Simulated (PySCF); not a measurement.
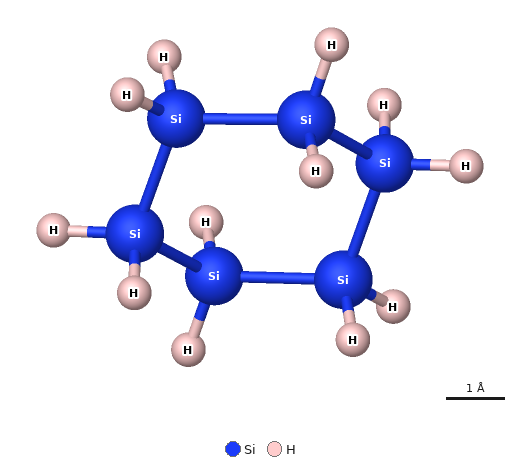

*The starting structure (ball-and-stick view, seen at a tilt).*

# Geometry relaxation, with input and output: Si6H12

- system: Si6H12, SMILES [SiH2]1[SiH2][SiH2][SiH2][SiH2][SiH2]1
- method: PBE0-D3(BJ)/def2-SVP geometry optimisation, gas phase (PySCF 2.14.0)

## The input
```
{"job": {"xc": "PBE0", "basis": "def2-SVP", "d3": "d3bj", "grid": 1, "kind": "geom"}, "charge": 0, "multiplicity": 1}
Si    -1.336870     1.374420    -1.200560
Si     0.776090     2.060550    -0.506340
Si     2.238260     0.288160    -0.135570
Si     1.319150    -1.365160     1.218210
Si    -0.767430    -2.071990     0.471160
Si    -2.233390    -0.296260     0.146590
H     -1.227410     0.852190    -2.573380
H     -2.259340     2.508950    -1.344010
H      1.351940     3.065210    -1.411600
H      0.625060     2.803020     0.756950
H      2.571860    -0.313140    -1.438150
H      3.543950     0.744710     0.361190
H      2.240780    -2.491160     1.418920
H      1.164200    -0.812940     2.575310
H     -1.343270    -3.118240     1.327500
H     -0.588880    -2.760490    -0.819410
H     -2.544920     0.293710     1.459710
H     -3.547310    -0.748900    -0.329830
```

The first line tells a small driver script what to run in PySCF; the rest is the geometry in Å.

Run as:
```bash
OMP_NUM_THREADS=1 python <driver script> task.json out
```

## The program's output
```
step   0  E = -1742.91552398  max force = 0.010369
step   1  E = -1742.92228215  max force = 0.007250
step   2  E = -1742.92342726  max force = 0.003493
step   3  E = -1742.92375580  max force = 0.000543
step   4  E = -1742.92383077  max force = 0.000588
step   5  E = -1742.92412562  max force = 0.002073
step   6  E = -1742.92424413  max force = 0.001731
step   7  E = -1742.92430001  max force = 0.000496
step   8  E = -1742.92430614  max force = 0.000058
optimisation converged
```

## Trajectory as extended XYZ (Å, eV, eV/Å), 6 of the 9 frames kept, from step=0 to step=8
```
18
Properties=species:S:1:pos:R:3:forces:R:3 step=0 energy=-47427.14712
Si   -1.3369    1.3744   -1.2006    0.1478  -0.2131  -0.1388
Si    0.7761    2.0606   -0.5063   -0.0916  -0.0411   0.2669
Si    2.2383    0.2882   -0.1356   -0.1384  -0.1334  -0.2318
Si    1.3192   -1.3652    1.2182   -0.1478   0.2028   0.1395
Si   -0.7674   -2.0720    0.4712    0.1006   0.0512  -0.2712
Si   -2.2334   -0.2963    0.1466    0.1296   0.1262   0.2358
H    -1.2274    0.8522   -2.5734    0.1463  -0.3067  -0.4402
H    -2.2593    2.5090   -1.3440   -0.3199   0.4681   0.1727
H     1.3519    3.0652   -1.4116    0.2103   0.2015  -0.5118
H     0.6251    2.8030    0.7570   -0.1252   0.1210   0.5332
H     2.5719   -0.3131   -1.4382   -0.0495  -0.2601  -0.4954
H     3.5440    0.7447    0.3612    0.3674   0.2559   0.3846
H     2.2408   -2.4912    1.4189    0.3435  -0.4694  -0.1594
H     1.1642   -0.8129    2.5753   -0.1650   0.3121   0.4233
H    -1.3433   -3.1182    1.3275   -0.2160  -0.2225   0.5053
H    -0.5889   -2.7605   -0.8194    0.1358  -0.0994  -0.5232
H    -2.5449    0.2937    1.4597    0.0602   0.2500   0.5033
H    -3.5473   -0.7489   -0.3298   -0.3881  -0.2430  -0.3929
18
Properties=species:S:1:pos:R:3:forces:R:3 step=2 energy=-47427.36218
Si   -1.3329    1.3617   -1.2299   -0.0404  -0.0045  -0.1722
Si    0.7709    2.0740   -0.4774    0.0159   0.1464   0.1058
Si    2.2397    0.2703   -0.1709    0.1057  -0.0509  -0.1372
Si    1.3159   -1.3537    1.2470    0.0374   0.0053   0.1796
Si   -0.7623   -2.0837    0.4442   -0.0124  -0.1386  -0.1154
Si   -2.2375   -0.2789    0.1817   -0.1089   0.0482   0.1400
H    -1.1879    0.7889   -2.6114    0.0160  -0.0015   0.0798
H    -2.2675    2.5327   -1.3229    0.0371  -0.0389   0.0265
H     1.3584    3.0587   -1.4461   -0.0213  -0.0541   0.0161
H     0.5966    2.7839    0.8357   -0.0056  -0.0682  -0.0471
H     2.5228   -0.3567   -1.5068   -0.0516   0.0197   0.0597
H     3.5466    0.7584    0.3831   -0.0600  -0.0073   0.0002
H     2.2566   -2.5144    1.3918   -0.0357   0.0401  -0.0349
H     1.1260   -0.7536    2.6116   -0.0135  -0.0034  -0.0788
H    -1.3505   -3.1104    1.3673    0.0207   0.0589  -0.0097
H    -0.5597   -2.7412   -0.8919    0.0035   0.0608   0.0512
H    -2.4985    0.3340    1.5287    0.0509  -0.0226  -0.0598
H    -3.5543   -0.7574   -0.3573    0.0623   0.0107  -0.0037
18
Properties=species:S:1:pos:R:3:forces:R:3 step=3 energy=-47427.37112
Si   -1.3292    1.3514   -1.2377   -0.0077   0.0075   0.0034
Si    0.7664    2.0738   -0.4662    0.0030   0.0042  -0.0092
Si    2.2342    0.2628   -0.1877    0.0041   0.0038   0.0036
Si    1.3129   -1.3438    1.2542    0.0073  -0.0043   0.0000
Si   -0.7581   -2.0822    0.4346   -0.0025  -0.0028   0.0045
Si   -2.2328   -0.2712    0.1980   -0.0041  -0.0019  -0.0037
H    -1.1730    0.7629   -2.6070    0.0052  -0.0051   0.0180
H    -2.2613    2.5218   -1.3246    0.0055  -0.0150  -0.0248
H     1.3516    3.0509   -1.4404   -0.0049   0.0097   0.0265
H     0.5867    2.7635    0.8522   -0.0013  -0.0171  -0.0082
H     2.4927   -0.3684   -1.5220   -0.0136   0.0018   0.0107
H     3.5363    0.7536    0.3692    0.0008  -0.0126  -0.0279
H     2.2521   -2.5040    1.3880   -0.0065   0.0149   0.0199
H     1.1142   -0.7307    2.6071   -0.0033   0.0011  -0.0166
H    -1.3443   -3.0989    1.3664    0.0049  -0.0054  -0.0231
H    -0.5515   -2.7229   -0.9044   -0.0003   0.0123   0.0107
H    -2.4703    0.3453    1.5431    0.0127  -0.0038  -0.0102
H    -3.5441   -0.7514   -0.3462    0.0007   0.0126   0.0264
18
Properties=species:S:1:pos:R:3:forces:R:3 step=5 energy=-47427.38119
Si   -1.3269    1.3192   -1.2487    0.0172   0.0171   0.0987
Si    0.7500    2.0681   -0.4542   -0.0066  -0.0763  -0.0720
Si    2.2151    0.2474   -0.2432   -0.0455   0.0361   0.0830
Si    1.3155   -1.3133    1.2594   -0.0172  -0.0142  -0.1066
Si   -0.7453   -2.0717    0.4327    0.0063   0.0734   0.0772
Si   -2.2153   -0.2523    0.2492    0.0487  -0.0321  -0.0849
H    -1.1382    0.6722   -2.5820    0.0107  -0.0320  -0.0568
H    -2.2643    2.4736   -1.4002   -0.0362   0.0362  -0.0314
H     1.3244    3.0826   -1.3898    0.0188   0.0541  -0.0150
H     0.5613    2.7004    0.8862   -0.0096   0.0249   0.0599
H     2.3896   -0.4026   -1.5769    0.0025  -0.0298  -0.0617
H     3.5480    0.7190    0.2424    0.0587   0.0054  -0.0082
H     2.2570   -2.4606    1.4355    0.0363  -0.0373   0.0336
H     1.1006   -0.6542    2.5827   -0.0097   0.0304   0.0577
H    -1.3203   -3.1087    1.3427   -0.0188  -0.0537   0.0142
H    -0.5393   -2.6749   -0.9185    0.0091  -0.0247  -0.0590
H    -2.3771    0.3850    1.5905   -0.0042   0.0297   0.0620
H    -3.5526   -0.7165   -0.2310   -0.0607  -0.0073   0.0091
18
Properties=species:S:1:pos:R:3:forces:R:3 step=6 energy=-47427.38441
Si   -1.3275    1.3029   -1.2533    0.0132   0.0176   0.0794
Si    0.7415    2.0652   -0.4513   -0.0041  -0.0596  -0.0597
Si    2.2056    0.2402   -0.2737   -0.0298   0.0312   0.0693
Si    1.3197   -1.2982    1.2597   -0.0140  -0.0159  -0.0890
Si   -0.7392   -2.0663    0.4366    0.0041   0.0577   0.0664
Si   -2.2067   -0.2425    0.2766    0.0334  -0.0286  -0.0711
H    -1.1213    0.6230   -2.5682    0.0093  -0.0278  -0.0497
H    -2.2695    2.4475   -1.4462   -0.0315   0.0332  -0.0196
H     1.3096    3.1052   -1.3627    0.0160   0.0417  -0.0200
H     0.5487    2.6676    0.9028   -0.0088   0.0217   0.0525
H     2.3326   -0.4208   -1.6080    0.0005  -0.0253  -0.0545
H     3.5590    0.6987    0.1659    0.0480   0.0071  -0.0005
H     2.2642   -2.4384    1.4652    0.0316  -0.0344   0.0229
H     1.0972   -0.6129    2.5689   -0.0080   0.0273   0.0506
H    -1.3078   -3.1193    1.3326   -0.0159  -0.0423   0.0189
H    -0.5350   -2.6515   -0.9233    0.0082  -0.0209  -0.0523
H    -2.3264    0.4082    1.6165   -0.0025   0.0266   0.0542
H    -3.5622   -0.6960   -0.1614   -0.0500  -0.0094   0.0022
18
Properties=species:S:1:pos:R:3:forces:R:3 step=8 energy=-47427.38610
Si   -1.3321    1.2972   -1.2530    0.0005  -0.0012  -0.0003
Si    0.7379    2.0646   -0.4566    0.0003  -0.0006   0.0018
Si    2.2039    0.2389   -0.2906    0.0023  -0.0005  -0.0012
Si    1.3269   -1.2938    1.2553   -0.0006   0.0003  -0.0025
Si   -0.7374   -2.0646    0.4473   -0.0006   0.0005   0.0010
Si   -2.2054   -0.2395    0.2910   -0.0014   0.0006   0.0004
H    -1.1188    0.5999   -2.5615   -0.0006  -0.0003  -0.0002
H    -2.2784    2.4374   -1.4689   -0.0003   0.0008   0.0019
H     1.3010    3.1205   -1.3568   -0.0011  -0.0012  -0.0030
H     0.5445    2.6551    0.9065   -0.0002   0.0004  -0.0005
H     2.3050   -0.4277   -1.6282   -0.0013   0.0004  -0.0018
H     3.5713    0.6895    0.1211   -0.0003  -0.0001   0.0003
H     2.2744   -2.4316    1.4786    0.0001  -0.0007  -0.0012
H     1.1048   -0.5939    2.5609    0.0014   0.0005   0.0005
H    -1.3008   -3.1279    1.3384    0.0012   0.0014   0.0030
H    -0.5376   -2.6451   -0.9191   -0.0005  -0.0005   0.0002
H    -2.3028    0.4212    1.6318    0.0006   0.0008   0.0012
H    -3.5739   -0.6877   -0.1196    0.0003  -0.0006   0.0003
```

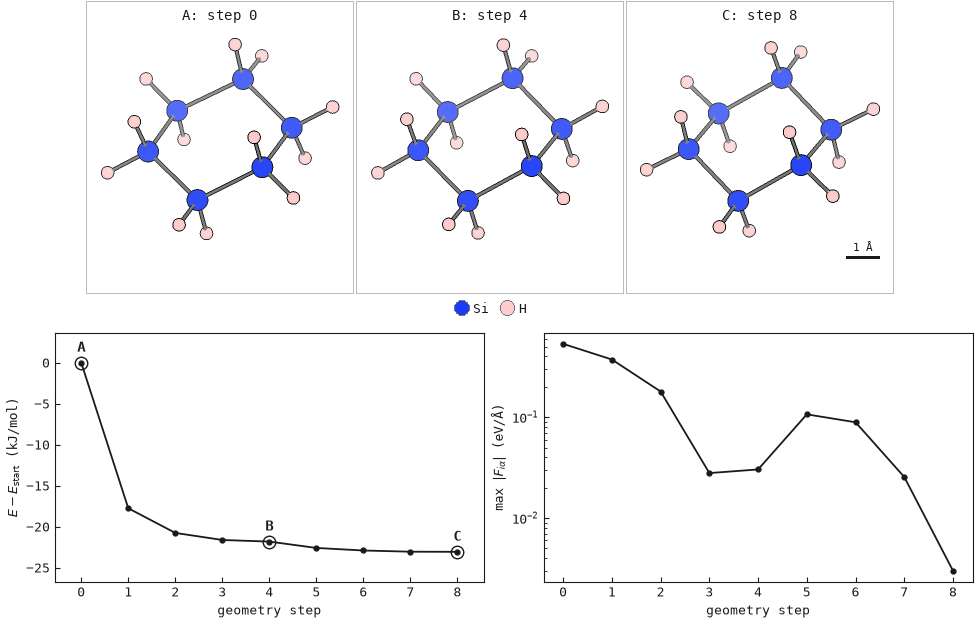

*Frames of the relaxation (ball-and-stick view, seen at a tilt) above the curves, on which the letters mark them (steps are counted from 0).*

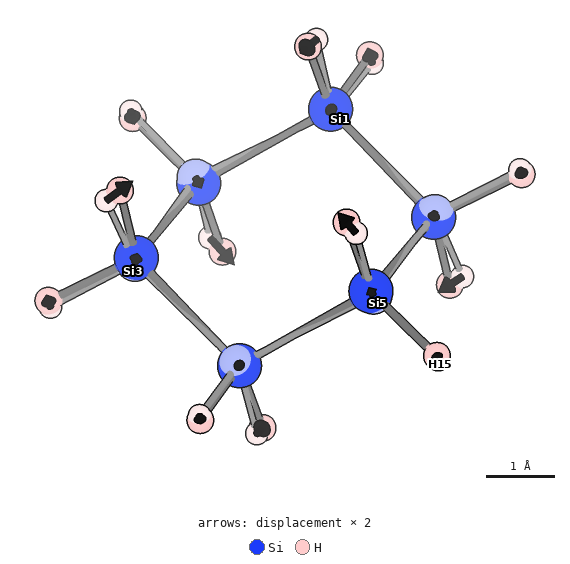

*Start (faint) and end (solid) with the displacements as black arrows, magnified 2 times (ball-and-stick view, seen at a tilt). The two geometries are laid on each other by the best rigid fit.*

Over 8 geometry steps the energy falls by 23.1 kJ/mol. The largest force component goes from 0.53 to 0.003 eV/Å. The largest moves after the best rigid fit, 0.29 Å, are those of H7 and H10. By element the largest moves are H 0.29 Å, Si 0.11 Å. Among the contacts that change: Si1–H7 1.473 → 1.498 Å, Si1–Si2 2.328 → 2.347 Å. Among the angles that change: H13–Si4–H14 103.1° → 108.6°, Si2–Si1–Si6 112.9° → 108.6°, Si3–Si4–Si5 112.5° → 108.4°. (Atoms are counted from 1 in the order of the input.)

## Results in brief

```json
{"quantity": "outcome", "value": "converged"}
{"quantity": "total energy", "value": "−1742.924306 hartree"}
{"quantity": "dipole moment", "value": "0.00 D"}
{"quantity": "point group", "value": "D3d"}
{"quantity": "hardware", "value": "1 CPU thread, shared host"}
{"quantity": "wall time", "value": "3.9 min"}
{"quantity": "peak memory", "value": "0.71 GiB"}
```

Hardware used: one thread of Arm Neoverse N1. The machine was shared with other jobs.
